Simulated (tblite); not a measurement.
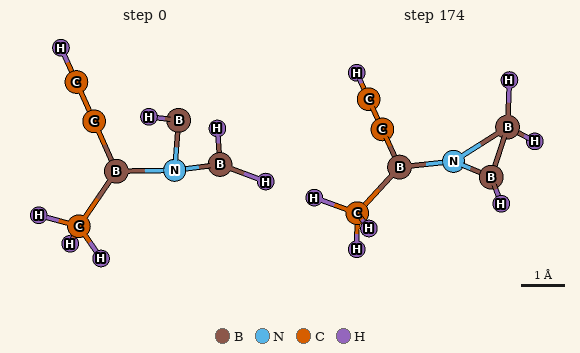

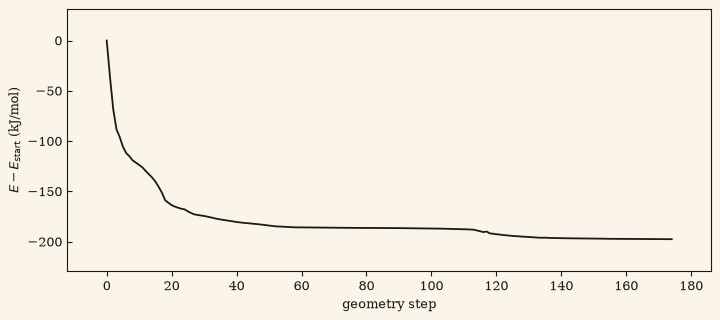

First and last geometry of a relaxation of C₃H₇B₃N (multiplicity 2), with the history of the run. Style: ball-and-stick. Shown at a tilt.

These are results of tblite 0.8.0, GFN2-xTB geometry optimisation, gas phase, not measurements. 

What do the curves and the structures tell?

It converged. After 174 geometry steps the energy has fallen by 197.5 kJ/mol. The atom that moves furthest after the best rigid fit is an H atom (2.56 Å). By element the largest moves are H 2.56 Å, B 1.48 Å, C 0.84 Å, N 0.42 Å. Some distances before and after: B–B 2.479 → 1.746 Å, B–N 1.513 → 1.340 Å, B–N 1.538 → 1.408 Å, C–H 1.115 → 1.087 Å. Bond angles that change, for instance: B–N–B 109.4° → 149.1°, B–N–B 108.8° → 74.0°, B–N–B 109.3° → 136.9°. The run took 0.91 s on 1 thread of Arm Neoverse V1 (shared host).
